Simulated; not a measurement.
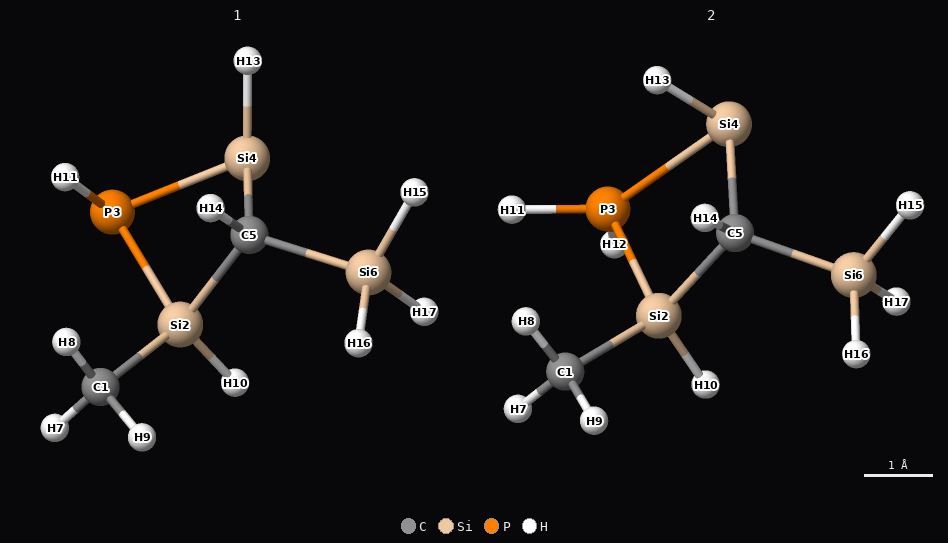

Two geometries of C₂H₁₁PSi₃, drawn at one scale. One is the start of a relaxation, the other its converged end. The picture is a ball-and-stick view, seen at a tilt.

Theory: UKS PBE/STO-3G. Set-up: collinear spin; force threshold 0.02 eV/Å; at most 50 steps.

Q: Which of the two is the end point?

A: Structure 2 is the relaxed one. The run was meant to prepare an end point of a later path (hydrogen shift) calculation, from a guessed geometry; whether the relaxed structure still is that end point isn't judged here. The largest move after the best rigid fit is that of H13, 1.36 Å. By element the largest moves are H 1.36 Å, Si 0.74 Å, P 0.36 Å, C 0.29 Å. Near-neighbour distances that change, for instance: Si2–Si4 2.720 → 3.021 Å, P3–Si4 2.172 → 2.434 Å, C1–H9 1.173 → 1.103 Å, C5–Si6 1.946 → 1.878 Å. Among the angles between lasting bonds that change: H11–P3–H12 137.1° → 97.3°, Si4–P3–H11 100.7° → 134.9°, P3–Si4–H13 113.9° → 87.5°. The energy falls by 270.7 kJ/mol in 20 accepted moves (21 points after the start). Largest force component: 4.5 eV/Å at the start, 0.013 eV/Å at the end. The line search rejected the trial step at point 19 of the run, counted from 0. The run took 2.3 min on 1 thread of Arm Neoverse V2, with other jobs on the host, peak memory 0.18 GiB.

Limits of the set-up: STO-3G is a minimal basis, so the numbers are rough.
